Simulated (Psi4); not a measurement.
**F2Mg (SMILES [F][Mg][F]): MP2/aug-cc-pVDZ (density fitting, density fitting for correlation, sweep point 1)**

What is the energy change on altering one bond length of F2Mg at MP2/aug-cc-pVDZ (density fitting, density fitting for correlation, sweep point 1)? Input form: a Python script.

The results are computed with Psi4 1.11.

### 1 The molecule

F2Mg: 3 atoms, total charge 0, spin state singlet. As SMILES, `[F][Mg][F]`. The coordinates come from a PBE0-D4/def2-TZVP relaxation.

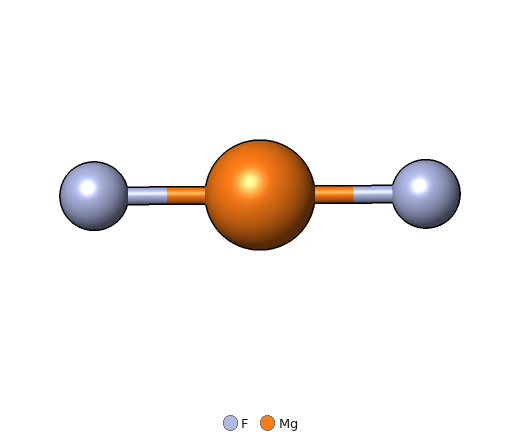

Viewed from a chosen angle; fluorine light blue, magnesium orange.

### 2 The energy at MP2/aug-cc-pVDZ (density fitting, density fitting for correlation, sweep point 1)

run.py reads:

```python
import psi4

psi4.set_memory(1600000000)
psi4.set_num_threads(1)
psi4.core.set_output_file('output.dat', False)

geom = psi4.geometry("""
F     -2.67358452     1.38857076    -1.32432007
Mg    -0.00680301    -0.04081808    -0.00831479
F      2.65978952    -1.47020692     1.30750151
units bohr
symmetry c1
""")

psi4.set_options({
    'basis': 'aug-cc-pVDZ',
    'puream': True,
    'scf_type': 'df',
    'num_frozen_docc': 3,
})

e, wfn = psi4.energy("mp2", return_wfn=True)
print('E =', round(e, 9))
```

On the command line:

```console
$ python run.py
```

output.dat:

```text
=> Loading Basis Set <=

    Name: AUG-CC-PVDZ
    Role: ORBITAL
    Keyword: BASIS

         ---------------------------------------------------------
                                   SCF
                              RHF Reference
                        1 Threads,   1525 MiB Core
         ---------------------------------------------------------

  ==> Geometry <==

    Molecular point group: c1
    Full point group: C1

    Geometry (in Bohr), charge = 0, multiplicity = 1:

       Center              X                  Y                   Z               Mass
    ------------   -----------------  -----------------  -----------------  -----------------
         F            0.000027364819     0.000032755643    -3.299437008262    18.998403162730
         MG           0.000027364819     0.000032755643     0.000069920808    23.985041697000
         F           -0.000061912265    -0.000074108881     3.299348734871    18.998403162730

  Running in c1 symmetry.

  Rotational constants: A = 844527574.96065  B =      0.14554  C =      0.14554 [cm^-1]
  Rotational constants: A = 25318299754623.32031  B =   4363.14629  C =   4363.14629 [MHz]
  Nuclear repulsion =   77.741575537541564

  Charge       = 0
  Multiplicity = 1
  Electrons    = 30
  Nalpha       = 15
  Nbeta        = 15

  ==> Algorithm <==

  SCF Algorithm Type is DF.
  DIIS enabled.
  MOM disabled.
  Fractional occupation disabled.
  Guess Type is SAD.
  Energy threshold   = 1.00e-08
  Density threshold  = 1.00e-08
  Integral threshold = 1.00e-12

  ==> Primary Basis <==

  Basis Set: AUG-CC-PVDZ
    Blend: AUG-CC-PVDZ
    Number of shells: 29
    Number of basis functions: 73
    Number of Cartesian functions: 79
    Spherical Harmonics?: true
    Max angular momentum: 2

   => Loading Basis Set <=

    Name: (AUG-CC-PVDZ AUX)
    Role: JKFIT
    Keyword: DF_BASIS_SCF

  ==> Integral Setup <==

  DFHelper Memory: AOs need 0.013 GiB; user supplied 1.118 GiB.
  SCF_SUBTYPE=INCORE selected. In-core MEM_DF algorithm will be used.
  Using in-core AOs.

  ==> MemDFJK: Density-Fitted J/K Matrices <==

    J tasked:                   Yes
    K tasked:                   Yes
    wK tasked:                   No
    Memory [MiB]:              1144
    Algorithm:                 Core
    Schwarz Cutoff:           1E-12
    Mask sparsity (%):       3.4153
    Fitting Condition:        1E-10

   => Auxiliary Basis Set <=

  Basis Set: (AUG-CC-PVDZ AUX)
    Blend: AUG-CC-PVDZ-JKFIT + DEF2-UNIVERSAL-JKFIT
    Number of shells: 90
    Number of basis functions: 284
    Number of Cartesian functions: 339
    Spherical Harmonics?: true
    Max angular momentum: 4

  Minimum eigenvalue in the overlap matrix is 1.8047150588E-03.
  Reciprocal condition number of the overlap matrix is 4.0770780604E-04.
    Using symmetric orthogonalization.

  ==> Pre-Iterations <==

  SCF Guess: Superposition of Atomic Densities via on-the-fly atomic UHF (no occupation information).

   -------------------------
    Irrep   Nso     Nmo
   -------------------------
     A         73      73
   -------------------------
    Total      73      73
   -------------------------

  ==> Iterations <==

                           Total Energy        Delta E     RMS |[F,P]|

   @DF-RHF iter SAD:  -397.27412641796292   -3.97274e+02   0.00000e+00
   @DF-RHF iter   1:  -398.50135539108209   -1.22723e+00   8.92571e-03 DIIS/ADIIS
   @DF-RHF iter   2:  -398.57876270626059   -7.74073e-02   6.84853e-03 DIIS/ADIIS
   @DF-RHF iter   3:  -398.65256894405974   -7.38062e-02   1.35035e-04 DIIS/ADIIS
   @DF-RHF iter   4:  -398.65264419068114   -7.52466e-05   4.10894e-05 DIIS
   @DF-RHF iter   5:  -398.65264869834868   -4.50767e-06   5.35756e-06 DIIS
   @DF-RHF iter   6:  -398.65264889791638   -1.99568e-07   1.16615e-06 DIIS
   @DF-RHF iter   7:  -398.65264891051720   -1.26008e-08   2.68631e-07 DIIS
   @DF-RHF iter   8:  -398.65264891114964   -6.32440e-10   7.83132e-08 DIIS
   @DF-RHF iter   9:  -398.65264891117880   -2.91607e-11   3.74557e-08 DIIS
   @DF-RHF iter  10:  -398.65264891118301   -4.20641e-12   4.18017e-09 DIIS
  Energy and wave function converged.

  ==> Post-Iterations <==

    Orbital Energies [Eh]
    ---------------------

    Doubly Occupied:

       1A    -49.061950     2A    -26.219768     3A    -26.219753
       4A     -3.804634     5A     -2.326898     6A     -2.326898
       7A     -2.325575     8A     -1.483330     9A     -1.477200
      10A     -0.608031    11A     -0.588000    12A     -0.570402
      13A     -0.570402    14A     -0.568646    15A     -0.568646

    Virtual:

      16A      0.002026    17A      0.019938    18A      0.019938
      19A      0.030887    20A      0.058611    21A      0.082635
      22A      0.082635    23A      0.134249    24A      0.157257
      25A      0.157257    26A      0.200068    27A      0.208108
      28A      0.208108    29A      0.272753    30A      0.298699
      31A      0.298699    32A      0.316070    33A      0.364293
      34A      0.364293    35A      0.431791    36A      0.431791
      37A      0.469234    38A      0.479371    39A      0.547317
      40A      0.547317    41A      0.633135    42A      0.633135
      43A      0.678704    44A      0.737372    45A      1.124523
      46A      1.368465    47A      1.368465    48A      1.435753
      49A      1.435753    50A      1.485545    51A      1.485545
      52A      1.514662    53A      1.553271    54A      1.680355
      55A      1.680355    56A      1.784941    57A      1.784941
      58A      2.019499    59A      2.019499    60A      2.166139
      61A      2.283106    62A      2.638169    63A      3.364114
      64A      4.921966    65A      4.921966    66A      4.957029
      67A      4.957029    68A      5.002719    69A      5.002719
      70A      5.051393    71A      5.067347    72A      5.158456
      73A      5.158456

    Final Occupation by Irrep:
              A
    DOCC [    15 ]
    NA   [    15 ]
    NB   [    15 ]

  @DF-RHF Final Energy:  -398.65264891118301

   => Energetics <=

    Nuclear Repulsion Energy =             77.7415755375415642
    One-Electron Energy =                -715.3481834247620554
    Two-Electron Energy =                 238.9539589760374554
    Total Energy =                       -398.6526489111829505

Computation Completed

Properties will be evaluated at   0.000000,   0.000000,   0.000000 [a0]

Properties computed using the SCF density matrix

 Multipole Moments:

 ------------------------------------------------------------------------------------
     Multipole            Electronic (a.u.)      Nuclear  (a.u.)        Total (a.u.)
 ------------------------------------------------------------------------------------

 L = 1.  Multiply by 2.5417464519 to convert [e a0] to [Debye]
 Dipole X            :          0.0000519            0.0000175            0.0000694
 Dipole Y            :          0.0000621            0.0000209            0.0000830
 Dipole Z            :          0.0001542            0.0000446            0.0001988
 Magnitude           :                                                    0.0002263

 ------------------------------------------------------------------------------------

	total time  =          1 seconds =       0.02 minutes

  //>>>>>>>>>>>>>>>>>>>>>>>>>>>>>>>>>>>//
  //               DFMP2               //
  //<<<<<<<<<<<<<<<<<<<<<<<<<<<<<<<<<<<//

   => Loading Basis Set <=

    Name: (AUG-CC-PVDZ AUX)
    Role: RIFIT
    Keyword: DF_BASIS_MP2

	 --------------------------------------------------------
	                          DF-MP2
	      2nd-Order Density-Fitted Moller-Plesset Theory
	              RMP2 Wavefunction,   1 Threads

	 --------------------------------------------------------

   => Auxiliary Basis Set <=

  Basis Set: (AUG-CC-PVDZ AUX)
    Blend: AUG-CC-PVDZ-RI + DEF2-QZVPP-RI
    Number of shells: 84
    Number of basis functions: 298
    Number of Cartesian functions: 370
    Spherical Harmonics?: true
    Max angular momentum: 4

	 --------------------------------------------------------
	                 NBF =    73, NAUX =   298
	 --------------------------------------------------------
	   CLASS    FOCC     OCC    AOCC    AVIR     VIR    FVIR
	   PAIRS       3      15      12      58      58       0
	 --------------------------------------------------------

	-----------------------------------------------------------
	 ==================> DF-MP2 Energies <====================
	-----------------------------------------------------------
	 Reference Energy          =    -398.6526489111830074 [Eh]
	 Singles Energy            =      -0.0000000000000000 [Eh]
	 Same-Spin Energy          =      -0.1275203877595059 [Eh]
	 Opposite-Spin Energy      =      -0.3339418363005719 [Eh]
	 Correlation Energy        =      -0.4614622240600779 [Eh]
	 Total Energy              =    -399.1141111352430926 [Eh]
	-----------------------------------------------------------
	 ================> DF-SCS-MP2 Energies <==================
	-----------------------------------------------------------
	 SCS Same-Spin Scale       =       0.3333333333333333 [-]
	 SCS Opposite-Spin Scale   =       1.2000000000000000 [-]
	 SCS Same-Spin Energy      =      -0.0425067959198353 [Eh]
	 SCS Opposite-Spin Energy  =      -0.4007302035606863 [Eh]
	 SCS Correlation Energy    =      -0.4432369994805216 [Eh]
	 SCS Total Energy          =    -399.0958859106635259 [Eh]
	-----------------------------------------------------------

	total time  =          0 seconds =       0.00 minutes
```

The script printed:

```text
E = -399.114111135
```

Run time: 4.2 s. Hardware: 1 thread of Intel Xeon Platinum 8488C (Sapphire Rapids), shared host; peak memory 0.26 GiB.

### 3 The distorted shape, same level

run.py reads:

```python
import psi4

psi4.set_memory('1600 MB')
psi4.set_num_threads(1)
psi4.core.set_output_file('output.dat', False)

geom = psi4.geometry("""
F     -3.20689736     1.67442585    -1.58750034
Mg    -0.00680301    -0.04081808    -0.00831479
F      2.65978952    -1.47020692     1.30750151
units bohr
symmetry c1
""")

options = {'basis': 'aug-cc-pVDZ', 'puream': True, 'scf_type': 'df', 'num_frozen_docc': 3}
psi4.set_options(options)

E = psi4.energy("mp2")
print(f'mp2 energy: {E:.10f} Eh')
```

On the command line:

```console
$ python run.py
```

output.dat:

```text
=> Loading Basis Set <=

    Name: AUG-CC-PVDZ
    Role: ORBITAL
    Keyword: BASIS

         ---------------------------------------------------------
                                   SCF
                              RHF Reference
                        1 Threads,   1525 MiB Core
         ---------------------------------------------------------

  ==> Geometry <==

    Molecular point group: c1
    Full point group: C1

    Geometry (in Bohr), charge = 0, multiplicity = 1:

       Center              X                  Y                   Z               Mass
    ------------   -----------------  -----------------  -----------------  -----------------
         F            0.000027225799     0.000032880900    -3.757031403898    18.998403162730
         MG           0.000027225799     0.000032880900     0.202323668539    23.985041697000
         F           -0.000061597737    -0.000074392270     3.501602482601    18.998403162730

  Running in c1 symmetry.

  Rotational constants: A = 711674810.68754  B =      0.11990  C =      0.11990 [cm^-1]
  Rotational constants: A = 21335474079270.09766  B =   3594.43396  C =   3594.43396 [MHz]
  Nuclear repulsion =   71.170720767584427

  Charge       = 0
  Multiplicity = 1
  Electrons    = 30
  Nalpha       = 15
  Nbeta        = 15

  ==> Algorithm <==

  SCF Algorithm Type is DF.
  DIIS enabled.
  MOM disabled.
  Fractional occupation disabled.
  Guess Type is SAD.
  Energy threshold   = 1.00e-08
  Density threshold  = 1.00e-08
  Integral threshold = 1.00e-12

  ==> Primary Basis <==

  Basis Set: AUG-CC-PVDZ
    Blend: AUG-CC-PVDZ
    Number of shells: 29
    Number of basis functions: 73
    Number of Cartesian functions: 79
    Spherical Harmonics?: true
    Max angular momentum: 2

   => Loading Basis Set <=

    Name: (AUG-CC-PVDZ AUX)
    Role: JKFIT
    Keyword: DF_BASIS_SCF

  ==> Integral Setup <==

  DFHelper Memory: AOs need 0.013 GiB; user supplied 1.118 GiB.
  SCF_SUBTYPE=INCORE selected. In-core MEM_DF algorithm will be used.
  Using in-core AOs.

  ==> MemDFJK: Density-Fitted J/K Matrices <==

    J tasked:                   Yes
    K tasked:                   Yes
    wK tasked:                   No
    Memory [MiB]:              1144
    Algorithm:                 Core
    Schwarz Cutoff:           1E-12
    Mask sparsity (%):       3.7530
    Fitting Condition:        1E-10

   => Auxiliary Basis Set <=

  Basis Set: (AUG-CC-PVDZ AUX)
    Blend: AUG-CC-PVDZ-JKFIT + DEF2-UNIVERSAL-JKFIT
    Number of shells: 90
    Number of basis functions: 284
    Number of Cartesian functions: 339
    Spherical Harmonics?: true
    Max angular momentum: 4

  Minimum eigenvalue in the overlap matrix is 2.5774266106E-03.
  Reciprocal condition number of the overlap matrix is 5.9894085756E-04.
    Using symmetric orthogonalization.

  ==> Pre-Iterations <==

  SCF Guess: Superposition of Atomic Densities via on-the-fly atomic UHF (no occupation information).

   -------------------------
    Irrep   Nso     Nmo
   -------------------------
     A         73      73
   -------------------------
    Total      73      73
   -------------------------

  ==> Iterations <==

                           Total Energy        Delta E     RMS |[F,P]|

   @DF-RHF iter SAD:  -397.19668908031883   -3.97197e+02   0.00000e+00
   @DF-RHF iter   1:  -398.46151080623810   -1.26482e+00   8.95034e-03 ADIIS/DIIS
   @DF-RHF iter   2:  -398.53449722925075   -7.29864e-02   7.32680e-03 ADIIS/DIIS
   @DF-RHF iter   3:  -398.62065792036321   -8.61607e-02   2.34062e-04 ADIIS/DIIS
   @DF-RHF iter   4:  -398.62083302960122   -1.75109e-04   1.48071e-04 ADIIS/DIIS
   @DF-RHF iter   5:  -398.62088252481453   -4.94952e-05   3.49301e-05 DIIS
   @DF-RHF iter   6:  -398.62089046321859   -7.93840e-06   1.03086e-05 DIIS
   @DF-RHF iter   7:  -398.62089156719190   -1.10397e-06   1.64282e-06 DIIS
   @DF-RHF iter   8:  -398.62089159220460   -2.50127e-08   3.49929e-07 DIIS
   @DF-RHF iter   9:  -398.62089159330566   -1.10106e-09   7.60330e-08 DIIS
   @DF-RHF iter  10:  -398.62089159335920   -5.35465e-11   1.53786e-08 DIIS
   @DF-RHF iter  11:  -398.62089159336131   -2.10321e-12   3.42023e-09 DIIS
  Energy and wave function converged.

  ==> Post-Iterations <==

    Orbital Energies [Eh]
    ---------------------

    Doubly Occupied:

       1A    -49.119237     2A    -26.234903     3A    -26.192466
       4A     -3.850313     5A     -2.373606     6A     -2.373606
       7A     -2.368726     8A     -1.494973     9A     -1.429332
      10A     -0.613361    11A     -0.583870    12A     -0.583870
      13A     -0.538326    14A     -0.525423    15A     -0.525423

    Virtual:

      16A     -0.010042    17A      0.017660    18A      0.017660
      19A      0.031409    20A      0.049135    21A      0.070912
      22A      0.070912    23A      0.130917    24A      0.149429
      25A      0.149429    26A      0.198242    27A      0.206766
      28A      0.206766    29A      0.248967    30A      0.278331
      31A      0.278331    32A      0.320131    33A      0.358585
      34A      0.358585    35A      0.418294    36A      0.418294
      37A      0.441238    38A      0.459309    39A      0.528190
      40A      0.528190    41A      0.595310    42A      0.595310
      43A      0.629349    44A      0.673773    45A      0.964903
      46A      1.380237    47A      1.380237    48A      1.436936
      49A      1.436936    50A      1.457786    51A      1.457786
      52A      1.511766    53A      1.629955    54A      1.657526
      55A      1.657526    56A      1.790986    57A      1.790986
      58A      1.914389    59A      1.914389    60A      2.089394
      61A      2.295504    62A      2.630536    63A      3.075751
      64A      4.922626    65A      4.922626    66A      4.973680
      67A      4.973680    68A      4.989254    69A      4.989254
      70A      5.042563    71A      5.119185    72A      5.119185
      73A      5.184832

    Final Occupation by Irrep:
              A
    DOCC [    15 ]
    NA   [    15 ]
    NB   [    15 ]

  @DF-RHF Final Energy:  -398.62089159336131

   => Energetics <=

    Nuclear Repulsion Energy =             71.1707207675844273
    One-Electron Energy =                -701.9683565719519720
    Two-Electron Energy =                 232.1767442110062802
    Total Energy =                       -398.6208915933613071

Computation Completed

Properties will be evaluated at   0.000000,   0.000000,   0.000000 [a0]

Properties computed using the SCF density matrix

 Multipole Moments:

 ------------------------------------------------------------------------------------
     Multipole            Electronic (a.u.)      Nuclear  (a.u.)        Total (a.u.)
 ------------------------------------------------------------------------------------

 L = 1.  Multiply by 2.5417464519 to convert [e a0] to [Debye]
 Dipole X            :          0.0000512            0.0000174            0.0000685
 Dipole Y            :          0.0000618            0.0000210            0.0000827
 Dipole Z            :          0.4710312            0.1290237            0.6000549
 Magnitude           :                                                    0.6000550

 ------------------------------------------------------------------------------------

	total time  =          1 seconds =       0.02 minutes

  //>>>>>>>>>>>>>>>>>>>>>>>>>>>>>>>>>>>//
  //               DFMP2               //
  //<<<<<<<<<<<<<<<<<<<<<<<<<<<<<<<<<<<//

   => Loading Basis Set <=

    Name: (AUG-CC-PVDZ AUX)
    Role: RIFIT
    Keyword: DF_BASIS_MP2

	 --------------------------------------------------------
	                          DF-MP2
	      2nd-Order Density-Fitted Moller-Plesset Theory
	              RMP2 Wavefunction,   1 Threads

	 --------------------------------------------------------

   => Auxiliary Basis Set <=

  Basis Set: (AUG-CC-PVDZ AUX)
    Blend: AUG-CC-PVDZ-RI + DEF2-QZVPP-RI
    Number of shells: 84
    Number of basis functions: 298
    Number of Cartesian functions: 370
    Spherical Harmonics?: true
    Max angular momentum: 4

	 --------------------------------------------------------
	                 NBF =    73, NAUX =   298
	 --------------------------------------------------------
	   CLASS    FOCC     OCC    AOCC    AVIR     VIR    FVIR
	   PAIRS       3      15      12      58      58       0
	 --------------------------------------------------------

	-----------------------------------------------------------
	 ==================> DF-MP2 Energies <====================
	-----------------------------------------------------------
	 Reference Energy          =    -398.6208915933613071 [Eh]
	 Singles Energy            =      -0.0000000000000000 [Eh]
	 Same-Spin Energy          =      -0.1298632571180905 [Eh]
	 Opposite-Spin Energy      =      -0.3394457756321651 [Eh]
	 Correlation Energy        =      -0.4693090327502556 [Eh]
	 Total Energy              =    -399.0902006261115389 [Eh]
	-----------------------------------------------------------
	 ================> DF-SCS-MP2 Energies <==================
	-----------------------------------------------------------
	 SCS Same-Spin Scale       =       0.3333333333333333 [-]
	 SCS Opposite-Spin Scale   =       1.2000000000000000 [-]
	 SCS Same-Spin Energy      =      -0.0432877523726968 [Eh]
	 SCS Opposite-Spin Energy  =      -0.4073349307585981 [Eh]
	 SCS Correlation Energy    =      -0.4506226831312949 [Eh]
	 SCS Total Energy          =    -399.0715142764926213 [Eh]
	-----------------------------------------------------------

	total time  =          1 seconds =       0.02 minutes
```

The script printed:

```text
mp2 energy: -399.0902006261 Eh
```

Wall time 4.2 s (1 thread of Intel Xeon Platinum 8488C (Sapphire Rapids), shared host); peak memory 0.25 GiB.

### 4 What came out

Level: MP2/aug-cc-pVDZ (density fitting, density fitting for correlation, sweep point 1), 3 core orbitals frozen.

| quantity | value |
| --- | --- |
| first shape: total energy | -399.11411 Eh |
| first shape: HOMO energy (Hartree–Fock orbitals) | -15.47 eV |
| first shape: LUMO energy (Hartree–Fock orbitals) | 0.06 eV |
| first shape: HOMO–LUMO gap (Hartree–Fock orbitals) | 15.53 eV |
| first shape: correlation energy (3 core orbitals frozen) | -461.5 mEh |
| distorted shape: total energy | -399.09020 Eh |
| distorted shape: HOMO energy (Hartree–Fock orbitals) | -14.30 eV |
| distorted shape: LUMO energy (Hartree–Fock orbitals) | -0.27 eV |
| distorted shape: HOMO–LUMO gap (Hartree–Fock orbitals) | 14.02 eV |
| distorted shape: correlation energy (3 core orbitals frozen) | -469.3 mEh |
| energy change with the F1–Mg2 bond stretched from 1.746 to 2.095 Å | 0.651 eV |

With the F1–Mg2 bond stretched from 1.746 to 2.095 Å the energy rises by 0.65 eV (62.8 kJ/mol). The first shape isn't relaxed at this level, so the change isn't measured from a minimum.
